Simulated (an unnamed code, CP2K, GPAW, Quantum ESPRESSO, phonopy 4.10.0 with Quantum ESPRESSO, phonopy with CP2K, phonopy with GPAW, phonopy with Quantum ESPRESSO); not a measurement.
# Te2As (Fm-3m): zone-centre modes from displaced atoms

Wanted: relaxed cell and Γ modes of Te2As (Fm-3m), from more than one program.

Calculated with Quantum ESPRESSO 7.5; DFT PBE, scalar-relativistic, plane waves, JTH PAW pseudopotentials (first level).

The structure was built from a prototype and need not be the compound's stable phase.

## Step 1: The structure

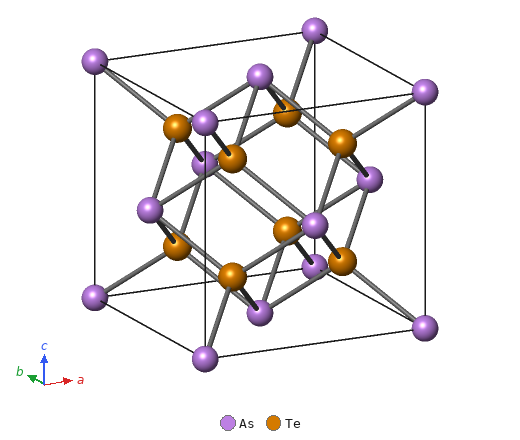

The starting structure, seen from a free direction (arsenic purple, tellurium orange). This picture shows the conventional cell, with its axes. Some periodic images of atoms are drawn too.

Structure file:

```cif
data_structure
_symmetry_space_group_name_H-M 'P 1'
_symmetry_Int_Tables_number 1
_cell_length_a 4.5710
_cell_length_b 4.5710
_cell_length_c 4.5710
_cell_angle_alpha 60.000
_cell_angle_beta 60.000
_cell_angle_gamma 60.000
_cell_volume 67.53
loop_
_atom_site_label
_atom_site_type_symbol
_atom_site_fract_x
_atom_site_fract_y
_atom_site_fract_z
_atom_site_occupancy
As1 As 0.00000 0.00000 0.00000 1
Te2 Te 0.75000 0.75000 0.75000 1
Te3 Te 0.25000 0.25000 0.25000 1
```

## Step 2: A first look

A cheap run with smearing and empty bands tells whether the crystal has a gap, which sets the smearing width and the k meshes later on.

This step: DFT PBE, scalar-relativistic, plane waves, PAW; PAW set soft_1 (unnamed code).

File input.yaml:

```yaml
crystal:
  lattice:
    - [0.0, 3.23219, 3.23219]
    - [3.23219, 0.0, 3.23219]
    - [3.23219, 3.23219, 0.0]
  atoms:
    - { symbol: As, position: [0.0, 0.0, 0.0] }
    - { symbol: Te, position: [0.75, 0.75, 0.75] }
    - { symbol: Te, position: [0.25, 0.25, 0.25] }
kpoints:
  mp_grid: { grid: [6, 6, 6] }
hamiltonian:
  xc: pbe
  pseudopotentials: { kind: paw, paw: { folder: soft_1 } }
scf:
  occupations: { method: gaussian, width: 0.1 }
output:
  forces: true
  stress: true
  eigenvalues: true
```

Launch:

```bash
> dft run input.yaml --threads 4 --pin off --max-ram 9216MiB --backend cpu --events-out ev --progress --plain --runs-dir out
```

Numbers of over 12 decimals in the logs are rounded to 6 here.

Output:

```text
Engine: dft, aarch64-unknown-linux-gnu
Pseudopotentials: kind: paw
Pseudopotential: As, paw, valence charge 15, recommended cutoff 420 eV (normal), soft_1/As.paw
Pseudopotential: Te, paw, valence charge 16, recommended cutoff 420 eV (normal), soft_1/Te.paw
Functional definition: PBE
  parameter kappa = 0.804
  parameter beta = 0.066725
  exchange = pbe_x(kappa = kappa, mu = beta*pi^2/3)
  correlation = pbe_c(beta = beta)
Crystal: 3 atoms, lattice volume = 67.534 Å³
Basis set: ecut = 420 eV, 1363 PW (Γ), exchange–correlation on 64×64×64 points (8 copies of the dense FFT grid, shifted against one another)
Bands: 29, of which v1, the nominal top of the filled ones, is band 24 counted from 1 (23 counted from 0)
Symmetry: 48 space group operations
Space group: Fm-3m (ITA 225), of the structure as read, at distance tolerance 4.1e-5 Å
k-points: 16 of 216
[...]
E_closure    = -0.000000  (closes the sum)
  Σ components = -18813.914759   (vs F -18813.914759, Δ=0.00e0)
--- Forces (eV/Å), atoms counted from 1 ---
  atom   1  As     0.00000000    -0.00000000    -0.00000000
  atom   2  Te     0.00000000    -0.00000000     0.00000000
  atom   3  Te     0.00000000     0.00000000    -0.00000000
  max |Σ_I F_I| component: 1.11e-16 eV/Å
--- Stress (GPa, compression-positive) ---
       24.901581      -0.000000      -0.000000
       -0.000000      24.901581       0.000000
        0.000000       0.000000      24.901581
  P = ⅓ Tr σ = 24.9016 GPa (249.016 kbar)
--- Band table (eV; the first three rows and the last of 16) ---
  k-point 0: bands = [... 20 lower, 9.4367, 9.9232, 9.9232, 9.9232, 14.8561, 14.8561, 14.8561, 17.5469, ... 1 higher]
  k-point 1: bands = [... 20 lower, 9.1723, 10.4662, 10.4662, 12.1553, 14.5333, 14.5333, 14.7360, 18.9086, ... 1 higher]
  k-point 2: bands = [... 20 lower, 10.0544, 10.5998, 10.5998, 13.5608, 15.1103, 15.1103, 16.2940, 19.8040, ... 1 higher]
  k-point 15: bands = [... 20 lower, 10.6471, 11.3870, 14.5194, 14.9900, 15.9257, 16.2933, 16.5150, 19.9671, ... 1 higher]
[key lines of the parts left out:]
SCF converged after 7 iterations
Free energy (F): -18813.914759 eV
Fermi energy:    13.974718 eV
```

Elapsed: 0.71 s, on 4 threads of Arm Neoverse V1, shared host; peak memory 0.34 GiB; 2.2 s of CPU time.

Worked out from the results:

| Property | Result |
| --- | --- |
| pressure | 24.90 GPa |
| volume per atom | 22.51 Å³ |
| gap on the k-mesh | 0 eV |

No gap opens on this mesh, so smearing is kept; the start stands at 25 GPa.

## Step 3: Relaxing the cell, Quantum ESPRESSO PBE

A level has its own equilibrium cell, which is sought here; levels that aren't relaxed below take the first one's cell. Plane waves with JTH PAW potentials: the basis doesn't move with the atoms and converges with the cutoff.

This step: DFT PBE, scalar-relativistic, plane waves, JTH PAW pseudopotentials (Quantum ESPRESSO 7.5).

File relax.py:

```python
import os
import numpy as np
from ase.io import read, write
from ase.calculators.espresso import Espresso, EspressoProfile
from ase.constraints import FixSymmetry
from ase.optimize import BFGS
from ase.filters import FrechetCellFilter

def calculator(label):
    return Espresso(profile=EspressoProfile(command='mpirun -n 4 pw.x -nk 4', pseudo_dir=os.path.abspath('pseudo')), directory=label,
                    pseudopotentials={'As': 'As.upf', 'Te': 'Te.upf'}, kpts=(12, 12, 12),
                    input_data=dict(ecutwfc=54.0, ecutrho=270.0, occupations='smearing', smearing='fd', degauss=0.00735, conv_thr=1e-10,
                                    mixing_beta=0.7, electron_maxstep=200, tprnfor=True, tstress=True))

atoms = read('POSCAR')
atoms.set_constraint(FixSymmetry(atoms, symprec=1e-3))
atoms.calc = calculator('relax')
opt = BFGS(FrechetCellFilter(atoms), trajectory='relax.traj')
if not opt.run(fmax=0.002, steps=80):
    raise RuntimeError('relaxation not converged')
print('cell', atoms.cell.cellpar().round(4), 'volume per atom', round(atoms.get_volume() / len(atoms), 4))
```

File POSCAR:

```
As Te
 1.0000000000000000
     0.0000000000000000    3.2321900000000001    3.2321900000000001
     3.2321900000000001    0.0000000000000000    3.2321900000000001
     3.2321900000000001    3.2321900000000001    0.0000000000000000
 As  Te 
   1   2
Direct
  0.0000000000000000  0.0000000000000000 -0.0000000000000000
  0.7500000000000001  0.7500000000000001  0.7499999999999999
  0.2500000000000000  0.2500000000000000  0.2500000000000000
```

Launch:

```bash
> python relax.py
```

Output:

```text
[clock times left out]
Step          Energy          fmax
BFGS:    0   -14718.857699        3.615563
BFGS:    1   -14719.353596        2.791077
BFGS:    2   -14720.195928        0.554492
BFGS:    3   -14720.239220        0.119574
BFGS:    4   -14720.241455        0.006493
BFGS:    5   -14720.241454        0.000164
cell [ 5.0223  5.0223  5.0223 60.     60.     60.    ] volume per atom 29.8584
```

Step by step:

| step | energy less that of the first step (eV) | volume (Å³) |
| --- | --- | --- |
| 1 | 0.0000 | 67.53 |
| 2 | -0.4959 | 71.11 |
| 3 | -1.3382 | 84.70 |
| 4 | -1.3815 | 88.45 |
| 5 | -1.3838 | 89.51 |
| 6 | -1.3838 | 89.58 |

| conventional cell, symmetrised | before | after | change |
| --- | --- | --- | --- |
| a (Å) | 6.464 | 7.103 | +9.9 % |
| b (Å) | 6.464 | 7.103 | +9.9 % |
| c (Å) | 6.464 | 7.103 | +9.9 % |
| volume (Å³/atom) | 22.51 | 29.86 | +32.6 % |

The relaxed structure:

```
CELL_PARAMETERS angstrom
0.00000 3.55129 3.55129
3.55129 0.00000 3.55129
3.55129 3.55129 0.00000
ATOMIC_POSITIONS crystal
As 0.00000 0.00000 0.00000
Te 0.75000 0.75000 0.75000
Te 0.25000 0.25000 0.25000
```

Worked out from the results:

* volume per atom: 29.86 Å³

The cutoff is raised for this step, since the stress converges more slowly than the forces and a low one would shrink the cell.

## Step 4: Forces on displaced atoms, Quantum ESPRESSO PBE (own cell)

At the zone centre all cells move alike, so single atoms of the unit cell are moved, by 0.03 Å along the few directions that symmetry leaves unlike.

File forces.py:

```python
import os
import numpy as np
from ase.io import read, write
from ase.calculators.espresso import Espresso, EspressoProfile
from glob import glob

def calculator(label):
    return Espresso(profile=EspressoProfile(command='mpirun -n 4 pw.x -nk 4', pseudo_dir=os.path.abspath('pseudo')), directory=label,
                    pseudopotentials={'As': 'As.upf', 'Te': 'Te.upf'}, kpts=(12, 12, 12),
                    input_data=dict(ecutwfc=40.0, ecutrho=200.0, occupations='smearing', smearing='fd', degauss=0.00735, conv_thr=1e-10,
                                    mixing_beta=0.7, electron_maxstep=200, tprnfor=True, tstress=False))

forces = []
for name in sorted(glob('POSCAR-*')):
    atoms = read(name, format='vasp')
    atoms.calc = calculator(name.replace('POSCAR', 'disp'))
    forces.append(atoms.get_forces())
    print(name, 'energy', round(atoms.get_potential_energy(), 6), 'eV  largest force', round(float(abs(forces[-1]).max()), 5), 'eV/A', flush=True)
np.save('forces.npy', np.array(forces))
```

File POSCAR:

```
As Te
 1.0000000000000000
     0.0000000000000000    3.5512892999999996    3.5512892999999992
     3.5512893000000001    0.0000000000000000    3.5512892999999996
     3.5512893000000001    3.5512892999999996    0.0000000000000000
 As  Te 
   1   2
Direct
  0.0000000000000000  0.0000000000000000 -0.0000000000000000
  0.7500000000000000  0.7500000000000000  0.7500000000000000
  0.2500000000000000  0.2500000000000000  0.2500000000000000
```

File displace.py:

```python
import phonopy
from phonopy.interface.calculator import read_crystal_structure, write_supercells_with_displacements

cell, info = read_crystal_structure('POSCAR', interface_mode='vasp')
ph = phonopy.Phonopy(cell, supercell_matrix=[1, 1, 1], primitive_matrix='P')
ph.generate_displacements(distance=0.03)
write_supercells_with_displacements('vasp', ph.supercell, ph.supercells_with_displacements)
ph.save('phonopy_disp.yaml')
print(len(ph.supercells_with_displacements), 'displaced supercells of', len(ph.supercell), 'atoms')
```

Launch:

```bash
> python displace.py
> python forces.py
```

Output:

```text
POSCAR-001 energy -14720.241946 eV  largest force 0.0008 eV/A
POSCAR-002 energy -14720.24112 eV  largest force 0.03804 eV/A
```

The largest force components lie between 8.0e-4 and 0.038 eV/Å; forces this small want a tight SCF. The forces are taken at 40 Ry, well under the cutoff of the relaxation, so they carry a larger basis error.

## Step 5: From forces to phonons, Quantum ESPRESSO PBE (own cell)

Forces over shifts give the constants, symmetry fills in the rest, and the drift of the forces is removed so that the acoustic modes vanish at Γ.

File phonons.py:

```python
import numpy as np
import phonopy

ph = phonopy.load('phonopy_disp.yaml', produce_fc=False, is_nac=False)
f = np.load('forces.npy')
ph.forces = f - f.mean(axis=1, keepdims=True)
ph.produce_force_constants()
ph.symmetrize_force_constants()
ph.run_qpoints([[0, 0, 0]])
print('THz', np.round(ph.qpoints.frequencies[0], 3))
ph.set_irreps([0, 0, 0], degeneracy_tolerance=0.05)
ph.show_irreps()
```

Launch:

```bash
> python phonons.py
```

Output:

```text
THz [-0.35  -0.35  -0.35   0.     0.     0.     2.619  2.619  2.619]

-------------------------------
  Irreducible representations
-------------------------------
q-point: [0. 0. 0.]
Point group: m-3m
Point group at q-point: m-3m

Original rotation matrices:

     1         2         3         4         5         6
 --------  --------  --------  --------  --------  --------
  1  0  0  -1  0  0   1  1  1  -1 -1 -1   0  1  0   0 -1  0
  0  1  0   0 -1  0   0  0 -1   0  0  1   1  0  0  -1  0  0
  0  0  1   0  0 -1  -1  0  0   1  0  0  -1 -1 -1   1  1  1

     7         8         9        10        11        12
 --------  --------  --------  --------  --------  --------
  0  0 -1   0  0  1  -1 -1 -1   1  1  1   0 -1  0   0  1  0
  1  1  1  -1 -1 -1   0  0  1   0  0 -1  -1  0  0   1  0  0
  0 -1  0   0  1  0   0  1  0   0 -1  0   0  0 -1   0  0  1

    13        14        15        16        17        18
 --------  --------  --------  --------  --------  --------
  0  0  1   0  0 -1  -1  0  0   1  0  0   0  0  1   0  0 -1
 -1 -1 -1   1  1  1   0 -1  0   0  1  0   1  0  0  -1  0  0
  1  0  0  -1  0  0   1  1  1  -1 -1 -1   0  1  0   0 -1  0

    19        20        21        22        23        24
 --------  --------  --------  --------  --------  --------
 -1  0  0   1  0  0  -1 -1 -1   1  1  1   0 -1  0   0  1  0
  1  1  1  -1 -1 -1   0  1  0   0 -1  0   0  0 -1   0  0  1
  0  0 -1   0  0  1   1  0  0  -1  0  0   1  1  1  -1 -1 -1

    25        26        27        28        29        30
 --------  --------  --------  --------  --------  --------
  0  1  0   0 -1  0   0  0 -1   0  0  1   1  0  0  -1  0  0
 -1 -1 -1   1  1  1   0 -1  0   0  1  0   0  0  1   0  0 -1
  0  0  1   0  0 -1  -1  0  0   1  0  0  -1 -1 -1   1  1  1

    31        32        33        34        35        36
 --------  --------  --------  --------  --------  --------
  1  1  1  -1 -1 -1   0  1  0   0 -1  0   0  0 -1   0  0  1
[...]
37        38        39        40        41        42
 --------  --------  --------  --------  --------  --------
[...]
43        44        45        46        47        48
 --------  --------  --------  --------  --------  --------
[...]
Transformation matrix:

 0.000  0.500  0.500
 0.500  0.000  0.500
 0.500  0.500  0.000

Rotation matrices after transformation matrix:

     E         i        C4        S4       C4^2       sgh
 --------  --------  --------  --------  --------  --------
[...]
C4        S4       C4^2       sgh       C2        sgd
 --------  --------  --------  --------  --------  --------
[...]
C4^2       sgh       C2        sgd       C3        S6
 --------  --------  --------  --------  --------  --------
[...]
C2        sgd       C3        S6        C4        S4
 --------  --------  --------  --------  --------  --------
[...]
C3        S6        C2        sgd       C3        S6
 --------  --------  --------  --------  --------  --------
[...]
C4        S4        C3        S6        C4        S4
 --------  --------  --------  --------  --------  --------
[...]
0  1  0   0 -1  0   0  0  1   0  0 -1   0  0  1   0  0 -1
  1  0  0  -1  0  0   1  0  0  -1  0  0   0 -1  0   0  1  0

    C3        S6        C2        sgd       C3        S6
 --------  --------  --------  --------  --------  --------
  0 -1  0   0  1  0  -1  0  0   1  0  0   0 -1  0   0  1  0
  0  0  1   0  0 -1   0  0  1   0  0 -1   0  0 -1   0  0  1
 -1  0  0   1  0  0   0  1  0   0 -1  0   1  0  0  -1  0  0

    C2        sgd       C3        S6        C4        S4
 --------  --------  --------  --------  --------  --------
 -1  0  0   1  0  0   0  1  0   0 -1  0   1  0  0  -1  0  0
  0  0 -1   0  0  1   0  0 -1   0  0  1   0  0 -1   0  0  1
  0 -1  0   0  1  0  -1  0  0   1  0  0   0  1  0   0 -1  0

Character table:

  1 (  -0.350): T1u
    ( 3,   0.0) ( 3, 180.0) ( 1,   0.0) ( 1, 180.0) ( 1, 180.0) ( 1,   0.0)
    ( 1,   0.0) ( 1, 180.0) ( 1, 180.0) ( 1,   0.0) ( 1, 180.0) ( 1,   0.0)
    ( 1, 180.0) ( 1,   0.0) ( 1, 180.0) ( 1,   0.0) ( 0,   0.0) ( 0,   0.0)
    ( 1, 180.0) ( 1,   0.0) ( 0,   0.0) ( 0,   0.0) ( 1,   0.0) ( 1, 180.0)
    ( 0,   0.0) ( 0,   0.0) ( 1, 180.0) ( 1,   0.0) ( 0,   0.0) ( 0,   0.0)
    ( 1,   0.0) ( 1, 180.0) ( 0,   0.0) ( 0,   0.0) ( 1,   0.0) ( 1, 180.0)
    ( 0,   0.0) ( 0,   0.0) ( 1, 180.0) ( 1,   0.0) ( 0,   0.0) ( 0,   0.0)
    ( 1, 180.0) ( 1,   0.0) ( 0,   0.0) ( 0,   0.0) ( 1,   0.0) ( 1, 180.0)

  4 (  -0.000): T1u
    ( 3,   0.0) ( 3, 180.0) ( 1,   0.0) ( 1, 180.0) ( 1, 180.0) ( 1,   0.0)
    ( 1,   0.0) ( 1, 180.0) ( 1, 180.0) ( 1,   0.0) ( 1, 180.0) ( 1,   0.0)
    ( 1, 180.0) ( 1,   0.0) ( 1, 180.0) ( 1,   0.0) ( 0,   0.0) ( 0,   0.0)
    ( 1, 180.0) ( 1,   0.0) ( 0,   0.0) ( 0,   0.0) ( 1,   0.0) ( 1, 180.0)
    ( 0,   0.0) ( 0,   0.0) ( 1, 180.0) ( 1,   0.0) ( 0,   0.0) ( 0,   0.0)
    ( 1,   0.0) ( 1, 180.0) ( 0,   0.0) ( 0,   0.0) ( 1,   0.0) ( 1, 180.0)
    ( 0,   0.0) ( 0,   0.0) ( 1, 180.0) ( 1,   0.0) ( 0,   0.0) ( 0,   0.0)
    ( 1, 180.0) ( 1,   0.0) ( 0,   0.0) ( 0,   0.0) ( 1,   0.0) ( 1, 180.0)

  7 (   2.619): T2g
    ( 3,   0.0) ( 3,   0.0) ( 1, 180.0) ( 1, 180.0) ( 1, 180.0) ( 1, 180.0)
    ( 1, 180.0) ( 1, 180.0) ( 1, 180.0) ( 1, 180.0) ( 1,   0.0) ( 1,   0.0)
    ( 1, 180.0) ( 1, 180.0) ( 1,   0.0) ( 1,   0.0) ( 0,   0.0) ( 0,   0.0)
    ( 1,   0.0) ( 1,   0.0) ( 0,   0.0) ( 0,   0.0) ( 1, 180.0) ( 1, 180.0)
    ( 0,   0.0) ( 0,   0.0) ( 1,   0.0) ( 1,   0.0) ( 0,   0.0) ( 0,   0.0)
    ( 1, 180.0) ( 1, 180.0) ( 0,   0.0) ( 0,   0.0) ( 1, 180.0) ( 1, 180.0)
    ( 0,   0.0) ( 0,   0.0) ( 1,   0.0) ( 1,   0.0) ( 0,   0.0) ( 0,   0.0)
    ( 1,   0.0) ( 1,   0.0) ( 0,   0.0) ( 0,   0.0) ( 1, 180.0) ( 1, 180.0)
```

Worked out from the results:

```
highest optical zone-centre mode (no LO-TO term) : 87.36 cm⁻¹
lowest optical zone-centre mode                  : -11.67 cm⁻¹
```

No LO-TO term; unit eigenvectors of the mass-weighted matrix. The modes at Γ (shares of kinetic energy by element, %) (negative means imaginary):

| mode | frequency (cm⁻¹) | symmetry | As % | Te % |
| --- | --- | --- | --- | --- |
| 1 | -11.7 | T1u | 77 | 23 |
| 2 | -11.7 | T1u | 77 | 23 |
| 3 | -11.7 | T1u | 77 | 23 |
| 4 | 0.0 | T1u | 23 | 77 |
| 5 | 0.0 | T1u | 23 | 77 |
| 6 | 0.0 | T1u | 23 | 77 |
| 7 | 87.4 | T2g | 0 | 100 |
| 8 | 87.4 | T2g | 0 | 100 |
| 9 | 87.4 | T2g | 0 | 100 |

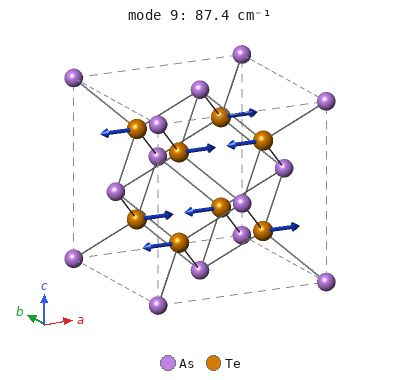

Displacement patterns of mode 9 at Γ; arrows are exaggerated. Some periodic images of atoms are drawn too.

The lowest optical mode at Γ is imaginary, 12i cm⁻¹.

## Step 6: Displaced cells, GPAW PBE

Plane waves don't move with the atoms and converge with the cutoff; the PAW setups add fixed atomic parts.

This step: DFT PBE, scalar-relativistic, plane waves, GPAW PAW setups (GPAW 26.7.0).

File forces.py:

```python
import os
import numpy as np
from ase.io import read, write
from gpaw import GPAW, PW, FermiDirac
from glob import glob
from ase.parallel import parprint, world

def calculator(label):
    return GPAW(mode=PW(600), xc='PBE', kpts={'size': (10, 10, 10), 'gamma': True}, occupations=FermiDirac(0.1),
                convergence={'forces': 1e-4, 'density': 1e-7}, maxiter=200, txt=label + '.txt')

forces = []
for name in sorted(glob('POSCAR-*')):
    atoms = read(name, format='vasp')
    atoms.calc = calculator(name.replace('POSCAR', 'disp'))
    forces.append(atoms.get_forces())
    parprint(name, 'energy', round(atoms.get_potential_energy(), 6), 'eV  largest force', round(float(abs(forces[-1]).max()), 5), 'eV/A', flush=True)
if world.rank == 0:
    np.save('forces.npy', np.array(forces))
```

POSCAR is that of step 4.

displace.py is that of step 4.

Launch:

```bash
> python displace.py
> mpirun -n 4 gpaw python forces.py
```

Output:

```text
POSCAR-001 energy -10.035036 eV  largest force 0.00492 eV/A
POSCAR-002 energy -10.034268 eV  largest force 0.03409 eV/A
```

Worked out from the results:

| Item | Value |
| --- | --- |
| net force left over, by displaced cell | 0, 0 eV/Å |

The largest force components lie between 0.0049 and 0.034 eV/Å; forces this small want a tight SCF.

[end of part 1 of 2]

[Host names and launcher messages were left out of these logs when they were recorded.]

[Logs are printed without paths, hosts, clocks, repeated set-up lines and the standing remarks that a program may print on its own settings, such as how far it seeks lower states.]

[Hosts, paths, dates, database ids (printed as entryN), source tags and the programs' standing remarks are cut or masked in the printed files.]
